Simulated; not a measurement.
# Sb and Li on Mg(0001), bridge start, 2x2 cell: work function, bands and core levels, part 3 of 6

Wanted: core-level shifts and unfolded surface bands for Sb and Li on Mg(0001), bridge start, 2x2 cell.

DFT, PBE, plane-wave PAW, default files, scalar-relativistic (the session's first sound run).

So far, work function, upper face (eV): step 2 (the clean face) 3.76; step 3 (relaxing the atoms) 3.54.

## 4. Layer-resolved bands, DOS and potential

This is the main run. States are solved along the surface zone's path and weighed by where they lie along the normal, since photoemission sees the top layers. The cell holds 4 small cells, so the bands are unfolded.

Input file input.yaml:

```yaml
crystal:
  lattice:
    - [6.38, 0.0, 0.0]
    - [3.19, 5.5252420761, 0.0]
    - [0.0, 0.0, 24.835]
  atoms:
    - { symbol: Sb, position: [0.3205756485, -0.1803667908, 0.7031570999] }
    - { symbol: Li, position: [0.8043109782, 0.3081962739, 0.714045718] }
    - { symbol: Mg, position: [-0.0024536118, 0.0054610316, 0.6130155392] }
    - { symbol: Mg, position: [0.506196006, 0.0064897353, 0.6214232779] }
    - { symbol: Mg, position: [0.0031473367, 0.5037316832, 0.6146494784] }
    - { symbol: Mg, position: [0.5051935789, 0.4977038857, 0.612813988] }
    - { symbol: Mg, position: [0.8345664785, 0.3348256232, 0.5093784368] }
    - { symbol: Mg, position: [0.3327198272, 0.3320275299, 0.5117421581] }
    - { symbol: Mg, position: [0.8317617131, 0.8331599183, 0.5117710971] }
    - { symbol: Mg, position: [0.3340193065, 0.8344233832, 0.5100091055] }
    - { symbol: Mg, position: [0.0, 0.0, 0.406482786] }
    - { symbol: Mg, position: [0.5, 0.0, 0.406482786] }
    - { symbol: Mg, position: [0.0, 0.5, 0.406482786] }
    - { symbol: Mg, position: [0.5, 0.5, 0.406482786] }
    - { symbol: Mg, position: [0.833333333, 0.333333333, 0.301993155] }
    - { symbol: Mg, position: [0.333333333, 0.333333333, 0.301993155] }
    - { symbol: Mg, position: [0.833333333, 0.833333333, 0.301993155] }
    - { symbol: Mg, position: [0.333333333, 0.833333333, 0.301993155] }
kpoints:
  mp_grid: { grid: [6, 6, 1] }
scf:
  occupations: { method: fermi_dirac, width: 0.05 }
  n_extra_bands: 25
hamiltonian:
  xc: pbe
  pseudopotentials: { kind: paw }
output:
  forces: true
  write_potential: true
  volumetric_format: []
  dos:
    projected:
      site_lists:
        adsorbate: [0, 1]
        layer_1: [2, 3, 4, 5]
        layer_2: [6, 7, 8, 9]
        layer_3: [10, 11, 12, 13]
        other_layers: [14, 15, 16, 17]
    de: 0.05
    e_range: [-30, 12]
    method: { smearing: { sigma: 0.15, scheme: gaussian } }
  eigenstates:
    kpoints:
      - [0.33333333, -0.33333333, 0.0]
      - [0.25, -0.375, 0.0]
      - [0.16666667, -0.41666667, 0.0]
      - [0.08333333, -0.45833333, 0.0]
      - [0.0, 0.5, 0.0]
      - [-0.08333333, 0.45833333, 0.0]
      # [... 29 more points ...]
      - [0.25, 0.5, 0.0]
      - [0.29166667, -0.41666667, 0.0]
    e_range: [-8.0, 4.0]
    unfold:
      supercell_matrix: [[2, 0, 0], [0, 2, 0], [0, 0, 1]]
      layers:
        axis: 3
        edges: [0.14093, 0.432363, 0.432463, 0.566231, 0.566331, 0.875107]
efield:
  axis: 3
  dipole_correction: true
```

Started as:

```bash
$ dft run input.yaml --threads 4 --pin off --max-ram 20480MiB --backend cpu --events-out ev --progress --plain --runs-dir out
```

Numbers of over 12 decimals in the logs are rounded to 6 here.

The log of the run:

```text
[...]
Crystal: 18 atoms, lattice volume = 875.460 Å³
Basis set: ecut = 420 eV, 17255 PW (Γ), exchange–correlation on 90×90×360 points (8 copies of the dense FFT grid, shifted against one another)
Bands: 114, of which v1, the nominal top of the filled ones, is band 89 counted from 1 (88 counted from 0)
Symmetry: 1 space group operations
[...]
k-points: 20 of 36 (time reversal used)
[...]
SCF iter   1: F=—  HF=-37468.500501 eV  |F-HF|=—  |Δ(HF+E_count)|=         —  Δρ=1.22e-3  dr2=1.18e-1  ethr=1.77e-3  p=0.079 e·Å  D=1.64e-2 V/Å  ΔV_dip=-0.41 eV  dr2_dipole=8.51e-3  V_vac-E_F(+/−)=3.40/3.81 eV  ⟨swp⟩=11.8  Hψ=11966  notcnv=0  defer=185
[...]
SCF iter   7: F=-37468.489714 eV  HF=-37468.489714 eV  |F-HF|=2.91e-8  |Δ(HF+E_count)|=   1.55e-7  Δρ=1.67e-6  dr2=5.21e-8  ethr=5.62e-11  p=0.041 e·Å  D=8.39e-3 V/Å  ΔV_dip=-0.21 eV  dr2_dipole=9.35e-9  V_vac-E_F(+/−)=3.54/3.75 eV  ⟨swp⟩=22.8  Hψ=17962  notcnv=0
SCF 1 converged in 7 iterations: F = -37468.489714 eV  dr2 = 5.21e-8
[...]
efield: sawtooth ramp at fractional position 0.9580 (kept from the solve that this one continues, or follows in the run), width 0.1000; the density the first Hamiltonian is built on has a dipole p = 0.041 e·Å; the dipole correction subtracts the counter field D = 8.39e-3 V/Å, which shifts the + side's vacuum level by -0.21 eV against the − side's; the planar-averaged density in the ramp window peaks in size at 9.6e-6 e/Å³
[...]
SCF converged after 7 iterations
Free energy (F): -37468.489714 eV
[...]
Internal energy: -37468.410765 eV  (E = F + TS)
E sigma→0 (E₀):  -37468.450240 eV
Entropy (-TS):   -0.078948 eV (-4.386 meV/atom)
Fermi energy:    0.854654 eV
Dipole field:    D = 0.008332 V/Å  (p = 0.040309 e·Å, saw-weighted, corrected)
Work function:   Φ+ = 3.5376 eV   Φ− = 3.7444 eV
[...]
--- Forces (eV/Å), atoms counted from 1 ---
  atom   1  Sb    -0.00116129     0.00163180    -0.00585256
  atom   2  Li     0.00099246    -0.00113034     0.00044855
  atom   3  Mg     0.00556313    -0.00255154     0.00241491
  atom   4  Mg    -0.00567280    -0.00268444     0.00114275
  atom   5  Mg     0.00226131    -0.00102249     0.00011548
  atom   6  Mg    -0.00171159     0.00671563     0.00344999
  atom   7  Mg     0.00179953     0.00054017    -0.00001980
  atom   8  Mg    -0.00215900    -0.00108955    -0.00056363
  atom   9  Mg    -0.00255035    -0.00267354    -0.00003795
  atom  10  Mg     0.00267428     0.00044353     0.00151945
  atom  11  Mg    -0.02968891     0.00168105     0.01450121
  atom  12  Mg     0.03075962     0.01784867     0.06585489
  atom  13  Mg     0.01744627     0.01077043     0.12068181
  atom  14  Mg    -0.01369990    -0.02575614     0.01406593
  atom  15  Mg    -0.00198206    -0.00151583    -0.05357598
  atom  16  Mg    -0.00093081    -0.00148842    -0.05082652
  atom  17  Mg    -0.00145740     0.00013054    -0.05083468
  atom  18  Mg    -0.00049836     0.00014089    -0.06250301
  max |Σ_I F_I| component: 1.92e-5 eV/Å
--- Band table (eV; the first three rows and the last of 20) ---
  k-point 0: bands = [... 85 lower, -0.2842, -0.2642, -0.1873, -0.1269, 0.0191, 0.6188, 0.9770, 1.0927, ... 21 higher]
  k-point 1: bands = [... 85 lower, -0.0958, -0.0355, 0.0915, 0.3210, 0.5103, 0.8794, 1.1251, 1.1919, ... 21 higher]
  k-point 2: bands = [... 85 lower, 0.0890, 0.4119, 0.7118, 0.8064, 0.9728, 1.4106, 1.6612, 1.8858, ... 21 higher]
  k-point 19: bands = [... 85 lower, 0.1477, 0.2599, 0.5898, 0.9507, 1.6580, 1.6971, 2.2756, 2.4333, ... 21 higher]
```

It took 3.6 min on 4 threads of Arm Neoverse V1, shared host; peak memory 4.1 GiB.

Numbers from this step:

```
Fermi energy                                   : 0.8547 eV
share of occupied states in no projected shell : 0.1747 of the occupied states in the window
DOS at the Fermi level                         : 9.445 states/eV/cell
```

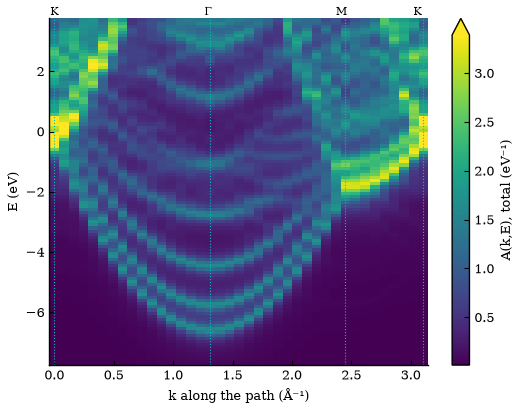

A(k,E), total over k along the path and E. Zero: Fermi level.

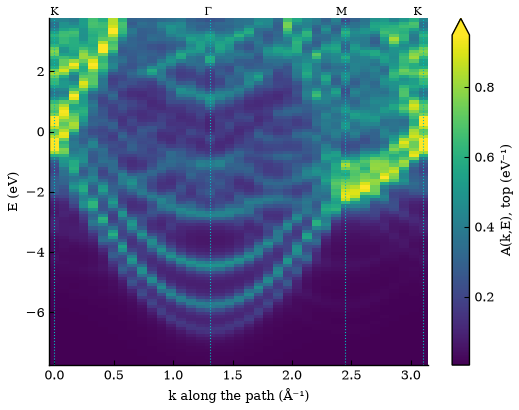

A(k,E), top over k along the path and E. Zero: Fermi level.

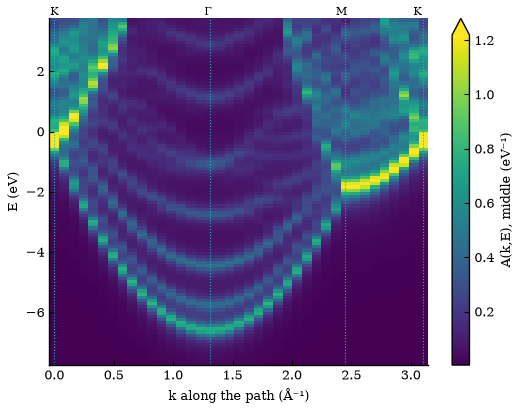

A(k,E), middle over k along the path and E. Zero: Fermi level.

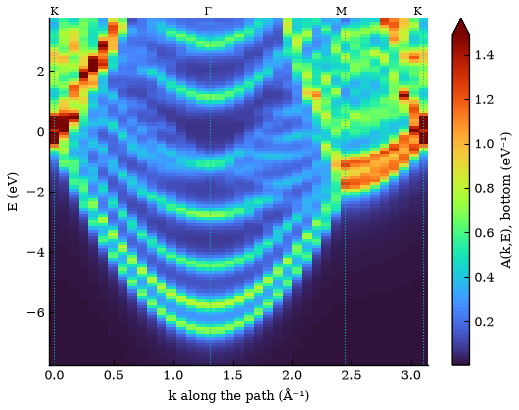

A(k,E), bottom over k along the path and E. Zero: Fermi level.

Peaks of A(k,E) at the labelled points: for each region the eleven nearest the zero at most, each over 6 % of that point's highest, less those above the energy where the solved bands run out; weight and spread sum the levels within three half widths or 0.3 eV, so near peaks share levels. Peaks of the spectral function, the first 40 of 91 rows:

| point | weight on | E (eV) | A (1/eV) | weight near the peak | rms spread of levels (eV) |
| --- | --- | --- | --- | --- | --- |
| K | total | -0.28 | 5.013 | 4.451 | 0.263 |
| K | total | 0.34 | 4.18 | 3.167 | 0.252 |
| K | total | 1.9 | 2.354 | 2.199 | 0.266 |
| K | total | 2.6 | 2.471 | 2.498 | 0.295 |
| K | total | 3.18 | 1.598 | 2.059 | 0.406 |
| K | top | -1.74 | 0.285 | 0.24 | 0.195 |
| K | top | -0.42 | 1.125 | 0.956 | 0.177 |
| K | top | 0.34 | 1.229 | 0.951 | 0.251 |
| K | top | 0.82 | 0.729 | 1.034 | 0.267 |
| K | top | 1.94 | 0.823 | 0.671 | 0.22 |
| K | top | 2.66 | 0.775 | 0.77 | 0.283 |
| K | top | 3.18 | 0.61 | 0.769 | 0.4 |
| K | middle | -0.28 | 2.122 | 1.598 | 0.178 |
| K | middle | 0.32 | 0.792 | 1.076 | 0.343 |
| K | middle | 0.9 | 0.522 | 0.476 | 0.27 |
| K | middle | 1.9 | 0.769 | 0.692 | 0.255 |
| K | middle | 2.68 | 0.759 | 0.745 | 0.283 |
| K | middle | 3.16 | 0.44 | 0.485 | 0.243 |
| K | bottom | -0.26 | 1.897 | 1.609 | 0.242 |
| K | bottom | 0.34 | 2.16 | 1.683 | 0.231 |
| K | bottom | 1.88 | 0.781 | 0.834 | 0.301 |
| K | bottom | 2.54 | 0.985 | 0.899 | 0.233 |
| K | bottom | 3.18 | 0.548 | 0.682 | 0.408 |
| Γ | total | -6.6 | 1.678 | 0.988 | 0 |
| Γ | total | -5.76 | 1.672 | 0.967 | 0 |
| Γ | total | -4.46 | 1.593 | 0.95 | 0 |
| Γ | total | -2.76 | 1.552 | 0.94 | 0.07 |
| Γ | total | -2.02 | 0.441 | 0.261 | 0.228 |
| Γ | total | -1.06 | 1.361 | 1.007 | 0.181 |
| Γ | total | -0.24 | 0.353 | 0.189 | 0.321 |
| Γ | total | 1.14 | 1.495 | 1.018 | 0.112 |
| Γ | total | 2.42 | 0.949 | 1.159 | 0.236 |
| Γ | total | 2.9 | 1.686 | 1.637 | 0.288 |
| Γ | total | 3.62 | 1.565 | 1.31 | 0.223 |
| Γ | top | -5.76 | 0.411 | 0.244 | 0 |
| Γ | top | -4.46 | 0.491 | 0.295 | 0 |
| Γ | top | -2.76 | 0.442 | 0.272 | 0.126 |
| Γ | top | -2 | 0.275 | 0.23 | 0.231 |
| Γ | top | -1.58 | 0.27 | 0.447 | 0.394 |
| Γ | top | -1.06 | 0.406 | 0.351 | 0.247 |

The DOS has structure finer than the step of the table below, so its rows give means over 2.5 eV, whole bins alone (the curve runs from -30.0 to 4.03 eV). Peaks (eV: height): total -28.18: 35.5, -8.68: 7.10, 0.03: 9.53; Mg 3s -4.88: 5.08, -4.08: 6.45, -2.98: 5.73, -2.48: 5.59; Mg 3p* 0.03: 5.71, 1.62: 8.22, 3.92: 13.4; Sb 5p -2.17: 2.08, -1.27: 2.11, 0.82: 0.540; Sb 5s -8.68: 5.86.

* holds the states left over by the projection beside any projected weight of its own, shared among the starred shells. The DOS by E, zero at the Fermi level; means over each step; 7 of 8 lines; values in states/eV/cell:

```csv
E (eV),total,Mg 3s,Mg 3p*,Sb 5p,Sb 5s,Li 2p*,Li 2s
-27.5,4.00,4.9e-4,0,1.3e-5,0,0,1.1e-4
-25.0,0,0,0,0,0,0,0
-22.5,0,0,0,0,0,0,0
-20.0,0,0,0,0,0,0,0
-17.5,0,0,0,0,0,0,0
-15.0,0,0,0,0,0,0,0
-12.5,0,0,0,0,0,0,0
-10.0,0.205,0.0253,8.3e-4,0.00216,0.168,5.1e-5,0.00846
-7.5,0.802,0.275,0.00313,0.00638,0.495,1.9e-4,0.0217
-5.0,3.38,3.16,0.0827,0.0589,0.0518,0.00514,0.0158
-2.5,6.68,4.33,1.01,1.14,0.0383,0.0630,0.102
0.0,8.19,2.49,4.48,0.800,0.0149,0.280,0.121
2.5,10.9,1.37,8.32,0.221,0.0224,0.520,0.427
```

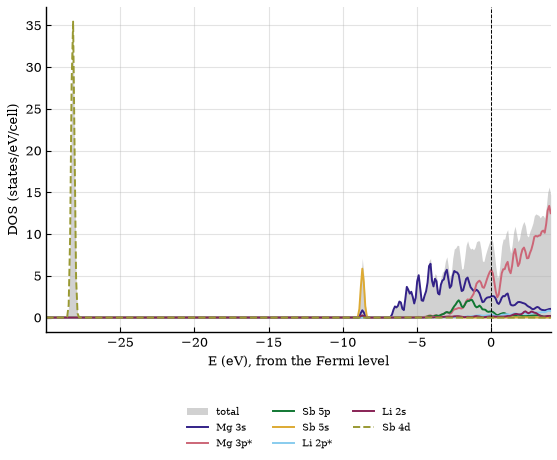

DOS, plotted against E.

Sums over each group's atoms; a table of it gives point samples, which can step over narrow peaks. Table of DOS of the group by E, zero at the Fermi level; 7 of 8 lines; values in states/eV:

```csv
E (eV),other layers: Mg 3s,layer 3: Mg 3s,layer 2: Mg 3s,layer 1: Mg 3s,adsorbate: Sb 5p,adsorbate: Sb 5s,adsorbate: Li 2s
-10,0,0,0,0,0,0,0
-5,0.731,1.10,1.10,0.779,0.0398,0.0396,0.0150
0,0.612,0.536,0.649,0.725,0.709,0.0171,0.130
```

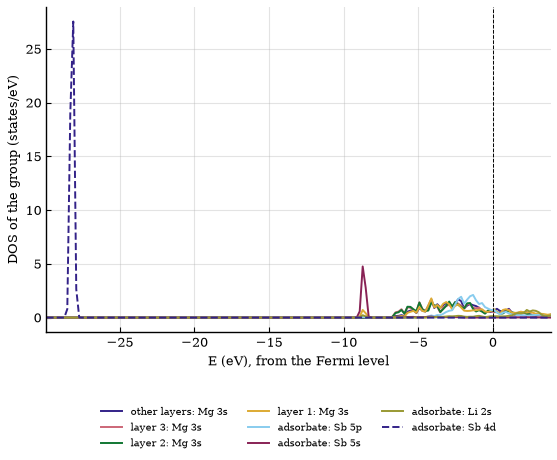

DOS of the group against E.

Simulated valence spectra by photon energy, shown to 13 eV, since a deeper line would dwarf them at some energies; the 100 % can be that line's tail at the edge; this run's widths, added to any smearing of the DOS itself: Gaussian 0.2 eV, Lorentzian 0.1 eV plus 0.05 an eV of depth. Table of intensity by binding energy, zero at the Fermi level; values in % of the maximum within 13 eV:

```
binding energy (eV)  21.2 eV  40.8 eV  400 eV  1486.7 eV  9251.7 eV
                  0     26.0     32.2    33.3       28.2       13.5
                  2     83.1     85.5    88.9       88.2       45.7
                  4     19.2     29.4    52.6       45.8       21.7
                  6     4.04     6.71    19.2       16.7       8.14
                  8     1.29     7.59    20.9       19.8       19.1
                 10    0.409     2.05    8.38       7.04       5.17
                 12        -    0.421    5.49       3.80       1.17
```

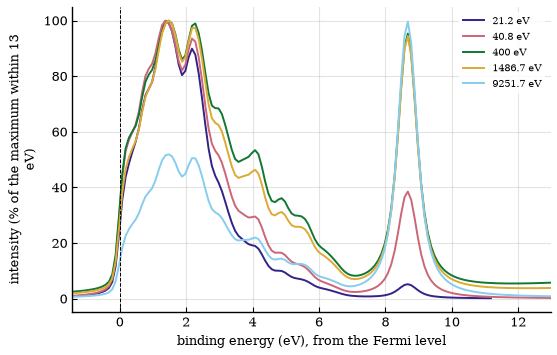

Intensity against binding energy.

Maxima picked by a test of local sharpness, so broad peaks and shoulders can be missing; peaks within 0.45 eV of a curve's cut are left out. Valence peaks, by row:

```csv
photon energy (eV),binding energy (eV),height (% of the maximum within 13 eV),main shell,its share (%)
21.2,8.65,5.237,Li 2s,33.33
21.2,2.2,90.07,Sb 5p,85.34
21.2,1.4,100,Sb 5p,88.82
40.8,8.65,38.64,Sb 5s,80.07
40.8,4.05,29.6,Mg 3s,61.12
40.8,2.2,93.95,Sb 5p,71.73
40.8,1.4,100,Sb 5p,77.88
400,28.2,2053,Sb 4d,100
400,8.65,95.68,Sb 5s,90.85
400,4.85,36.21,Mg 3s,79.85
400,4.1,53.44,Mg 3s,76.66
400,2.25,99.34,Sb 5p,51.88
400,1.5,100,Sb 5p,59.57
1487,28.2,1304,Sb 4d,100
1487,8.65,94.82,Sb 5s,93.7
1487,4.85,31.24,Mg 3s,78.84
1487,4.1,46.34,Mg 3s,74.04
1487,2.25,97.99,Sb 5p,59.53
1487,1.5,100,Sb 5p,67.42
9252,28.2,144.1,Sb 4d,99.98
9252,8.65,100,Sb 5s,98.24
9252,4.85,14.46,Mg 3s,68.01
9252,4.1,22.02,Mg 3s,61.81
9252,2.2,50.89,Sb 5p,67.09
9252,1.45,51.97,Sb 5p,75.45
```

The planar mean, electrostatic potential oscillates, so the rows of the table below give means over windows of 2.62 Å about each position, cut where the curve ends. Its maxima inside the range that stand out by 2 % of the span (Å: eV): 8.8: 0.914, 11.5: 0.922, 13.9: 0.937, 16.6: 0.463. Its minima: 7.5: -11.9, 10.1: -11.9, 12.7: -11.9, 15.3: -11.7, 17.7: -1.72.

From the Fermi level. Planar mean, electrostatic potential against z; means over each step:

```
z (Å)  planar mean, electrostatic potential (eV)
 1.31                                       3.71
 3.93                                       3.70
 6.55                                      -2.39
 9.17                                      -4.17
11.79                                      -4.17
14.41                                      -4.14
17.03                                     -0.990
19.65                                       3.13
22.27                                       3.54
```

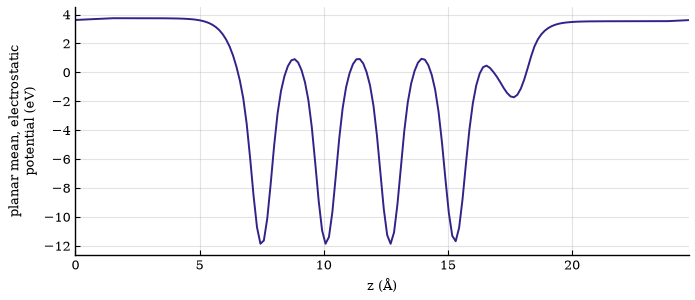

Planar mean, electrostatic potential, plotted against z.

Shapes are the site's partial DOS without matrix elements, which overweights lines from ligand s bands. The intensity, Mg L2,3 by emission energy less the core level's binding energy, zero at the Fermi level; read off at these points:

```
emission energy less the core level's binding energy (eV)  intensity, Mg L2,3 (% of the unpolarised maximum)
                                                    -27.5                                             0.0297
                                                    -25.0                                             0.0299
                                                    -22.5                                             0.0383
                                                    -20.0                                             0.0516
                                                    -17.5                                             0.0738
                                                    -15.0                                              0.115
                                                    -12.5                                              0.210
                                                    -10.0                                              0.678
                                                     -7.5                                               2.88
                                                     -5.0                                               63.9
                                                     -2.5                                               99.9
                                                      0.0                                               27.0
```

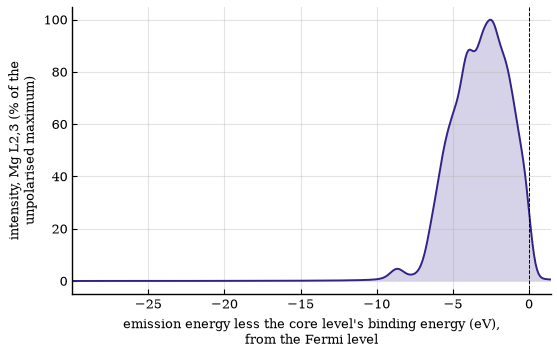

Intensity, Mg L2,3 against emission energy less the core level's binding energy.

Recipe: projected DOS times atomic cross section and asymmetry factor (unpolarised light, 54.7° from the beam), occupied states only, Fermi edge at 300 K, a Lorentzian width of 0.1 eV growing by 0.05 eV per eV of binding energy, and a resolution of 0.2 eV. Each atom is damped by exp[−depth/(λ cos θ)], θ = 60° from the normal, λ from the universal curve. Curves are cut 10 eV under the photon energy, above any shell that the free atom's threshold puts out of reach, or at the lower edge of the window: 11.2 eV at 21.2 eV, 27.1 eV at 40.8 eV, 30 eV at 400 eV, 30 eV at 1486.7 eV and 30 eV at 9251.7 eV. A star in tables and legends marks shells that hold the states left over by the projection (17.5 % of the filled ones), a stand-in for orbitals that the files don't project on. Matrix elements of the solid and inelastic losses aren't modelled, nor non-dipole terms, which matter above 3 keV.

How the area divides among the shells (%):

| shell | 21.2 eV | 40.8 eV | 400 eV | 1486.7 eV | 9251.7 eV |
| --- | --- | --- | --- | --- | --- |
| Sb 5s | 0.5 | 10.1 | 2.1 | 3.2 | 19.4 |
| Sb 5p | 76.1 | 52.9 | 3.0 | 5.1 | 16.2 |
| Sb 4d | 0.0 | 0.0 | 90.3 | 86.2 | 52.5 |
| Li 2s | 4.2 | 7.3 | 0.0 | 0.0 | 0.0 |
| Mg 3s | 16.7 | 24.3 | 4.2 | 5.4 | 11.8 |
| Mg 3p* | 1.9 | 4.9 | 0.3 | 0.1 | 0.1 |

Cross sections used, in Mb an electron:

```
 shell  21.2 eV  40.8 eV  400 eV  1486.7 eV  9251.7 eV
 Sb 5s    0.016    0.051  0.0063     7.3e-4     2.1e-5
 Sb 5p     0.97     0.11  0.0039     5.0e-4     7.5e-6
 Sb 4d        -        -   0.059     0.0043     1.2e-5
 Li 2s     0.47     0.14  5.5e-4     1.1e-5     2.9e-8
 Mg 3s     0.12    0.085  0.0030     1.8e-4     1.4e-6
Mg 3p*    0.039    0.047  6.8e-4     1.3e-5     1.7e-8
```

Regions along c: top from 14.1 to 21.7 Å, middle from 10.7 to 14.1 Å, bottom from 3.5 to 10.7 Å.

States with weight above 0.08 nearest the zero at K of the zone, within the window kept, -6.6 to 3.8 eV (levels that the program groups as degenerate share a row):

```csv
E (eV),"weight, total","weight, top","weight, middle","weight, bottom"
-0.70,0.26,0.21,0.05,0.01
-0.54,0.37,0.23,0.11,0.03
-0.39,0.78,0.28,0.25,0.25
-0.29,0.86,0.07,0.42,0.37
-0.26,0.84,0.07,0.54,0.23
-0.14,0.61,0.10,0.12,0.38
0.28,0.72,0.29,0.09,0.34
0.36,0.73,0.20,0.10,0.42
0.38,0.79,0.19,0.13,0.47
0.79,0.31,0.17,0.08,0.07
```

States with weight above 0.08 nearest the zero at Γ of the zone, within the window kept, -6.6 to 3.8 eV (levels that the program groups as degenerate share a row):

```csv
E (eV),"weight, total","weight, top","weight, middle","weight, bottom"
-2.75,0.92,0.25,0.21,0.45
-2.02,0.10,0.10,0.00,0.01
-1.60,0.09,0.07,0.01,0.01
-1.20,0.23,0.07,0.06,0.10
-1.04,0.62,0.16,0.17,0.28
-0.24,0.12,0.10,0.01,0.01
0.92,0.20,0.13,0.02,0.05
1.15,0.80,0.23,0.15,0.40
2.38,0.38,0.32,0.01,0.01
2.88,0.76,0.13,0.12,0.39
```

States with weight above 0.08 nearest the zero at M of the zone, within the window kept, -6.6 to 3.8 eV (levels that the program groups as degenerate share a row):

```csv
E (eV),"weight, total","weight, top","weight, middle","weight, bottom"
-1.12,0.50,0.24,0.09,0.17
-0.98,0.49,0.07,0.14,0.28
-0.84,0.15,0.04,0.05,0.06
-0.24,0.34,0.07,0.14,0.13
0.12,0.34,0.15,0.09,0.09
0.24,0.13,0.03,0.04,0.07
0.28,0.50,0.10,0.15,0.25
0.68,0.49,0.16,0.16,0.17
0.75,0.16,0.06,0.05,0.05
0.92,0.27,0.07,0.08,0.12
```

The largest force component on a free atom is 0.007 eV/Å, so the atoms are at rest for these settings too. At the Fermi level the DOS is 9.45 states/eV a cell.

[end of part 3 of 6]

[Logs are printed without paths, hosts, clocks, repeated set-up lines and the standing remarks that a program may print on its own settings, such as how far it seeks lower states.]

[Hosts, paths, dates, database ids (printed as entryN), source tags and the programs' standing remarks are cut or masked in the printed files.]

[Maps of the electrostatic potential energy from the program leave out the sawtooth potential of an applied field or a dipole correction, so their vacuum need not be flat; work functions include it.]
